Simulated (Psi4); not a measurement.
# Interaction calculation, with input and output: C2H5ClNSi (charge −1) (part 1 of 2)

The run: interaction calculation of C2H5ClNSi, charge −1, SMILES C#CN.[SiH2-]Cl. Method and program: SVWN-RPA/3-21G, RKS (Psi4 1.11).

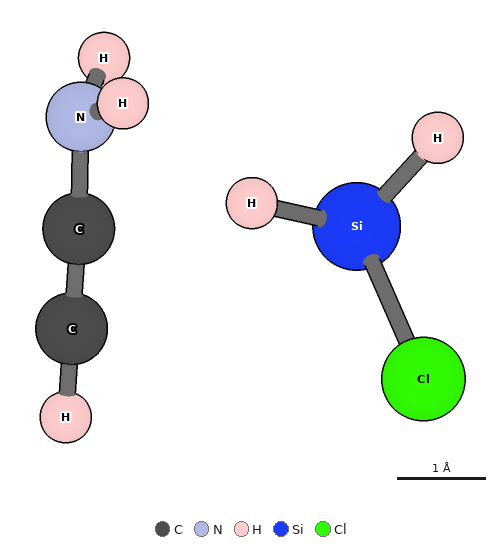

Figure 1. The structure as given in the input (ball-and-stick view, seen at a tilt).

### Input file (c2h5clnsi.inp)
```
memory 1600 mb

molecule m {
  0 1
  C     -1.175720    -0.467020    -0.699300
  C     -0.190120    -0.142320    -0.093000
  N      0.916580     0.157980     0.607300
  H     -2.047420    -0.749720    -1.237100
  H      1.721180     0.401180     0.049300
  H      0.775480     0.799880     1.372800
  --
  -1 1
  Si     0.465230     2.573010    -1.739850
  Cl     0.446660     2.379380    -4.021380
  H      1.578190     3.565770    -1.697420
  H      1.260230     1.330270    -1.512930
  symmetry c1
  no_reorient
  no_com
}


energy("svwn/3-21G", bsse_type='nocp')
print_variables()
```

Command:
```bash
psi4 c2h5clnsi.inp c2h5clnsi.out -n 1
```

### What the program printed
```
Psi4 1.11 release

  //>>>>>>>>>>>>>>>>>>>>>>>>>>>>>>>>>>>//
  //   ManyBody Setup: N-Body Levels 2 //
  //<<<<<<<<<<<<<<<<<<<<<<<<<<<<<<<<<<<//

    Model chemistry "(auto)" (§A):          3
        Number of 1-body computations:      2 (nocp: 2, cp: 0, vmfc_compute: 0)
        Number of 2-body computations:      1 (nocp: 1, cp: 0, vmfc_compute: 0)

    -----------------------------------------------------------------------
                               Psi4 1.11 release

    h
    h
    h

    -----------------------------------------------------------------------

    Memory:     1.5 GiB
    Threads:    1
                ecpint, einsums, f̶o̶r̶t̶e̶, gauxc, gcp, g̶d̶m̶a̶, geometric, g̶p̶u̶_̶d̶f̶c̶c̶,
                i̶n̶t̶e̶g̶r̶a̶t̶o̶r̶x̶x̶, i̶p̶i̶, libefp, m̶d̶i̶, m̶p̶2̶d̶, m̶r̶c̶c̶, ooo,
                o̶p̶e̶n̶f̶e̶r̶m̶i̶o̶n̶p̶s̶i̶4̶, pcmsolver, p̶s̶i̶4̶f̶o̶c̶k̶c̶i̶, p̶s̶i̶x̶a̶s̶,
                p̶y̶e̶i̶n̶s̶u̶m̶s̶, r̶e̶s̶p̶, s̶i̶m̶i̶n̶t̶, s̶n̶s̶m̶p̶2̶,
                v̶2̶r̶d̶m̶_̶c̶a̶s̶s̶c̶f̶

   => Loading Basis Set <=

    Name: 3-21G
    Role: ORBITAL
    Keyword: BASIS

         ---------------------------------------------------------
                                   SCF
                              RKS Reference
                        1 Threads,   1525 MiB Core
         ---------------------------------------------------------

  ==> Geometry <==

    Molecular point group: c1
    Full point group: C1

    Geometry (in Bohr), charge = 0, multiplicity = 1:

       Center              X                  Y                   Z               Mass
    ------------   -----------------  -----------------  -----------------  -----------------
         C           -2.221788800223    -0.882539895111    -1.321485479533    12.000000000000
         C           -0.359274730972    -0.268945822175    -0.175744529668    12.000000000000
         N            1.732085172072     0.298538933300     1.147630675990    14.003074004430
         H           -3.869063063785    -1.416765470778    -2.337780189804     1.007825032230
         H            3.252558812615     0.758120327011     0.093163497985     1.007825032230
         H            1.465444815770     1.511554133231     2.594216025029     1.007825032230

  Running in c1 symmetry.

  Rotational constants: A =      8.54223  B =      0.31015  C =      0.30536 [cm^-1]
  Rotational constants: A = 256089.73016  B =   9298.11385  C =   9154.36894 [MHz]
  Nuclear repulsion =   59.683428471777205

  Charge       = 0
  Multiplicity = 1
  Electrons    = 22
  Nalpha       = 11
  Nbeta        = 11

  ==> Algorithm <==

  SCF Algorithm Type is DF.
  DIIS enabled.
  MOM disabled.
  Fractional occupation disabled.
  Guess Type is SAD.
  Energy threshold   = 1.00e-06
  Density threshold  = 1.00e-06
  Integral threshold = 1.00e-12

  ==> Primary Basis <==

  Basis Set: 3-21G
    Blend: 3-21G
    Number of shells: 21
    Number of basis functions: 33
    Number of Cartesian functions: 33
    Spherical Harmonics?: false
    Max angular momentum: 1

  ==> DFT Potential <==

   => LibXC <=

    Version 7.1.2

   => Composite Functional: SVWN <=

    Slater exchange
    Vosko, Wilk & Nusair (VWN5_RPA)

    Deriv               =              1
    GGA                 =          FALSE
    Meta                =          FALSE

    Exchange Hybrid     =          FALSE
    MP2 Hybrid          =          FALSE

   => Exchange Functionals <=

    1.0000         XC_LDA_X

   => Correlation Functionals <=

    1.0000   XC_LDA_C_VWN_RPA

   => LibXC Density Thresholds  <==

    XC_LDA_C_VWN_RPA:  1.00E-15
    XC_LDA_X:  1.00E-15

   => Molecular Quadrature <=

    Radial Scheme          =       TREUTLER
    Pruning Scheme         =           NONE
    Nuclear Scheme         =       TREUTLER

    Blocking Scheme        =         OCTREE
    BS radius alpha        =              1
    Pruning alpha          =              1
    Radial Points          =             75
    Spherical Points       =            302
    Total Points           =         128540
    Total Blocks           =           1034
    Max Points             =            256
    Max Functions          =             32
    Weights Tolerance      =       1.00E-15

   => Loading Basis Set <=

    Name: (3-21G AUX)
    Role: JKFIT
    Keyword: DF_BASIS_SCF

  ==> Integral Setup <==

  DFHelper Memory: AOs need 0.004 GiB; user supplied 1.091 GiB.
  SCF_SUBTYPE=INCORE selected. In-core MEM_DF algorithm will be used.
  Using in-core AOs.

  ==> MemDFJK: Density-Fitted J/K Matrices <==

    J tasked:                   Yes
    K tasked:                    No
    wK tasked:                   No
    Memory [MiB]:              1117
    Algorithm:                 Core
    Schwarz Cutoff:           1E-12
    Mask sparsity (%):       0.3673
    Fitting Condition:        1E-10

   => Auxiliary Basis Set <=

  Basis Set: (3-21G AUX)
    Blend: DEF2-UNIVERSAL-JKFIT
    Number of shells: 93
    Number of basis functions: 331
    Number of Cartesian functions: 331
    Spherical Harmonics?: false
    Max angular momentum: 4

  Cached 100.0% of DFT collocation blocks in 0.027 [GiB].

  Minimum eigenvalue in the overlap matrix is 1.3678516657E-03.
  Reciprocal condition number of the overlap matrix is 3.5834272242E-04.
    Using symmetric orthogonalization.

  ==> Pre-Iterations <==

  SCF Guess: Superposition of Atomic Densities via on-the-fly atomic UHF (no occupation information).

   -------------------------
    Irrep   Nso     Nmo
   -------------------------
     A         33      33
   -------------------------
    Total      33      33
   -------------------------

  ==> Iterations <==

                           Total Energy        Delta E     RMS |[F,P]|

   @DF-RKS iter SAD:  -130.89938282466449   -1.30899e+02   0.00000e+00
   @DF-RKS iter   1:  -130.97495362406107   -7.55708e-02   2.13430e-02 ADIIS/DIIS
   @DF-RKS iter   2:  -130.88332081890206    9.16328e-02   2.42627e-02 ADIIS/DIIS
   @DF-RKS iter   3:  -131.18057217093161   -2.97251e-01   7.44795e-03 ADIIS/DIIS
   @DF-RKS iter   4:  -131.20838656309678   -2.78144e-02   3.02507e-03 ADIIS/DIIS
   @DF-RKS iter   5:  -131.21274269186995   -4.35613e-03   9.89728e-04 ADIIS/DIIS
   @DF-RKS iter   6:  -131.21327652816436   -5.33836e-04   8.41584e-05 DIIS
   @DF-RKS iter   7:  -131.21328188401503   -5.35585e-06   8.38371e-06 DIIS
   @DF-RKS iter   8:  -131.21328192765384   -4.36388e-08   1.96880e-06 DIIS
   @DF-RKS iter   9:  -131.21328193079123   -3.13739e-09   1.43959e-07 DIIS
  Energy and wave function converged.

  ==> Post-Iterations <==

   Electrons on quadrature grid:
      Ntotal   =   21.9999977357 ; deviation = -2.264e-06

    Orbital Energies [Eh]
    ---------------------

    Doubly Occupied:

       1A    -13.824986     2A     -9.752654     3A     -9.708171
       4A     -0.863499     5A     -0.662193     6A     -0.528753
       7A     -0.498071     8A     -0.454554     9A     -0.322586
      10A     -0.251149    11A     -0.191568

    Virtual:

      12A      0.015537    13A      0.045820    14A      0.065672
      15A      0.118670    16A      0.134623    17A      0.234406
      18A      0.524967    19A      0.651833    20A      0.657225
      21A      0.739832    22A      0.760149    23A      0.776290
      24A      0.879699    25A      0.977801    26A      1.013314
      27A      1.059941    28A      1.082361    29A      1.169330
      30A      1.224849    31A      1.228960    32A      1.938422
      33A      2.979605

    Final Occupation by Irrep:
              A
    DOCC [    11 ]
    NA   [    11 ]
    NB   [    11 ]

  @DF-RKS Final Energy:  -131.21328193079123

   => Energetics <=

    Nuclear Repulsion Energy =             59.6834284717772050
    One-Electron Energy =                -295.2348846382105876
    Two-Electron Energy =                 122.3610461015411062
    DFT Exchange-Correlation Energy =     -18.0228718658989528
    Empirical Dispersion Energy =           0.0000000000000000
    VV10 Nonlocal Energy =                  0.0000000000000000
    Total Energy =                       -131.2132819307912257

Computation Completed

Properties will be evaluated at   0.000000,   0.000000,   0.000000 [a0]

Properties computed using the SCF density matrix

 Multipole Moments:

 ------------------------------------------------------------------------------------
     Multipole            Electronic (a.u.)      Nuclear  (a.u.)        Total (a.u.)
 ------------------------------------------------------------------------------------

 L = 1.  Multiply by 2.5417464519 to convert [e a0] to [Debye]
 Dipole X            :          3.0185232           -2.5128444            0.5056788
 Dipole Y            :          4.6567181           -3.9662328            0.6904853
 Dipole Z            :          0.7536319           -0.6003660            0.1532659
 Magnitude           :                                                    0.8694662

 ------------------------------------------------------------------------------------

	total time  =          1 seconds =       0.02 minutes

    Psi4 run time: 0:00:00.97

    -----------------------------------------------------------------------
                               Psi4 1.11 release

    h
    h
    h

    -----------------------------------------------------------------------

    Memory:     1.5 GiB
    Threads:    1
                ecpint, einsums, f̶o̶r̶t̶e̶, gauxc, gcp, g̶d̶m̶a̶, geometric, g̶p̶u̶_̶d̶f̶c̶c̶,
                i̶n̶t̶e̶g̶r̶a̶t̶o̶r̶x̶x̶, i̶p̶i̶, libefp, m̶d̶i̶, m̶p̶2̶d̶, m̶r̶c̶c̶, ooo,
                o̶p̶e̶n̶f̶e̶r̶m̶i̶o̶n̶p̶s̶i̶4̶, pcmsolver, p̶s̶i̶4̶f̶o̶c̶k̶c̶i̶, p̶s̶i̶x̶a̶s̶,
                p̶y̶e̶i̶n̶s̶u̶m̶s̶, r̶e̶s̶p̶, s̶i̶m̶i̶n̶t̶, s̶n̶s̶m̶p̶2̶,
                v̶2̶r̶d̶m̶_̶c̶a̶s̶s̶c̶f̶

  ==> Geometry <==

    Molecular point group: c1
    Full point group: C1

    Geometry (in Bohr), charge = -1, multiplicity = 1:

       Center              X                  Y                   Z               Mass
    ------------   -----------------  -----------------  -----------------  -----------------
         SI           0.879157285347     4.862284218064    -3.287839999378    27.976926534650
         CL           0.844065071197     4.496376548392    -7.599306846394    34.968852682000
         H            2.982346873936     6.738328726374    -3.207658919875     1.007825032230
         H            2.381489555086     2.513845972913    -2.859023346989     1.007825032230

  Running in c1 symmetry.

  Rotational constants: A =      0.38014  B =      0.01640  C =      0.01578 [cm^-1]
  Rotational constants: A =  11396.38158  B =    491.74958  C =    472.93624 [MHz]
  Nuclear repulsion =   71.497363946031967

  Charge       = -1
  Multiplicity = 1
  Electrons    = 34
  Nalpha       = 17
  Nbeta        = 17

  ==> Primary Basis <==

  Basis Set: 3-21G
    Blend: 3-21G
    Number of shells: 18
    Number of basis functions: 30
    Number of Cartesian functions: 30
    Spherical Harmonics?: false
    Max angular momentum: 1

   => Molecular Quadrature <=

    Radial Scheme          =       TREUTLER
    Pruning Scheme         =           NONE
    Nuclear Scheme         =       TREUTLER

    Blocking Scheme        =         OCTREE
    BS radius alpha        =              1
    Pruning alpha          =              1
    Radial Points          =             75
    Spherical Points       =            302
    Total Points           =          85858
    Total Blocks           =            694
    Max Points             =            256
    Max Functions          =             29
    Weights Tolerance      =       1.00E-15

  ==> Integral Setup <==

  DFHelper Memory: AOs need 0.004 GiB; user supplied 1.103 GiB.
  SCF_SUBTYPE=INCORE selected. In-core MEM_DF algorithm will be used.
  Using in-core AOs.

  ==> MemDFJK: Density-Fitted J/K Matrices <==
```

Cost: the Psi4 run behind this (10 atoms in its input) took 5.7 s on one thread of AMD EPYC 9B45 (Zen 5). The host was shared with other jobs.
